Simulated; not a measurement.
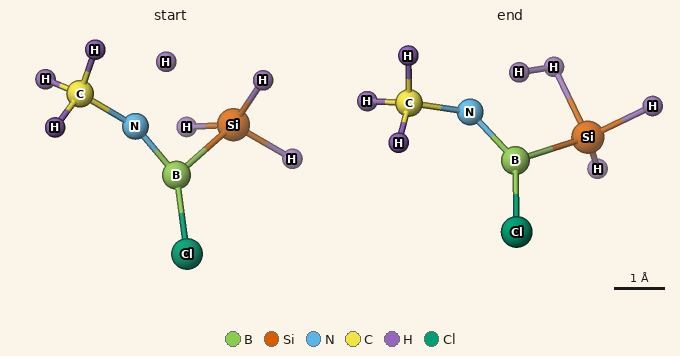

The structure of CH7BClNSi before (left) and after (right) a constrained relaxation, at one scale.

A ball-and-stick model, seen at a tilt.

The reaction that was planned forms Si2–H5 and breaks B1–Si2, N3–H5 (atoms numbered from 1 in input order).

All numbers below come from RKS PBE0-D4/def2-SVP. Set-up: held fixed: the distance between atoms 2 (Si) and 5 (H), the distance between atoms 1 (B) and 2 (Si), the distance between atoms 3 (N) and 5 (H), counting from 1; force threshold 0.04 eV/Å; at most 150 steps.

### Describe what moved and what it gained.

The atom that moves furthest after the best rigid fit is an H atom (1.48 Å). Largest moves by element: H 1.48 Å, Cl 0.80 Å, Si 0.41 Å, N 0.34 Å, B 0.33 Å, C 0.29 Å. Some distances before and after: H–H 2.070 → 0.902 Å, H–Si 1.460 → 1.698 Å, B–Cl 1.708 → 1.794 Å, B–N 1.305 → 1.350 Å. Bond angles that change, for instance: H–Si–H 142.8° → 95.0°, B–Si–H 96.3° → 125.2°, B–N–C 155.8° → 129.8°. Over 16 geometry steps the energy falls by 35.3 kcal/mol. The largest force component left free by the constraints goes from 1.8 to 0.031 eV/Å. The run took 23 s on 8 threads of Arm Neoverse V1, on a shared host.
